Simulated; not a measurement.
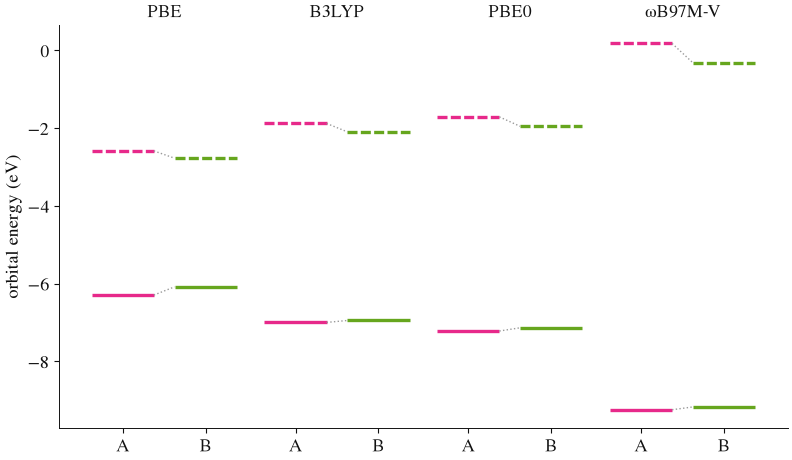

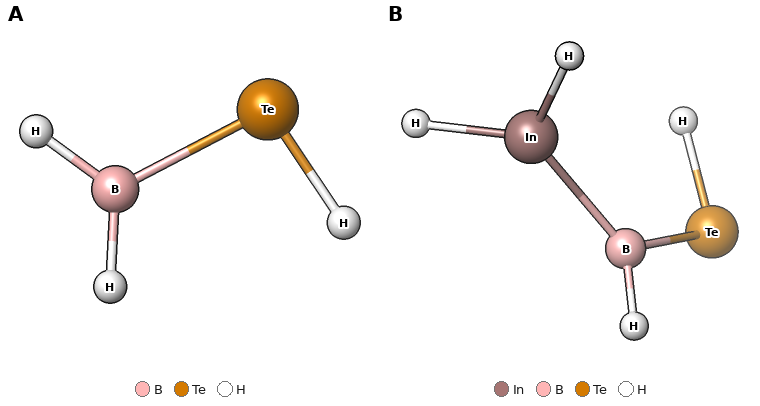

One change: A, BH₃Te (SMILES B[TeH]), becomes B, InBH₄Te (SMILES [InH2][BH][TeH]). H on B is replaced by InH₂. HOMO (solid) and LUMO (dashed) computed in def2-TZVPP at PBE0-D4/def2-TZVP geometries, both minima by their frequencies, gas phase. Empty levels above zero depend strongly on the basis.

What does the change do to HOMO and LUMO?

Answer. PBE: the HOMO rises by 0.21 eV, the LUMO falls by 0.19 eV, and the separation goes from 3.71 to 3.31 eV. B3LYP: the HOMO rises by 0.05 eV, the LUMO falls by 0.22 eV, and the separation goes from 5.12 to 4.85 eV. PBE0: the HOMO rises by 0.08 eV, the LUMO falls by 0.24 eV, and the separation goes from 5.51 to 5.18 eV. ωB97M-V: the HOMO rises by 0.07 eV, the LUMO falls by 0.50 eV, and the separation goes from 9.42 to 8.85 eV.

Do the functionals agree on the effect?

Answer. They agree on the direction for both levels; the HOMO shift lies between 0.05 and 0.21 eV and the LUMO shift between −0.50 and −0.19 eV, while the separations themselves differ by up to 5.7 eV between functionals.

Caveats: core potentials past krypton; spin-orbit coupling is left out, and with In and Te it can shift these values.
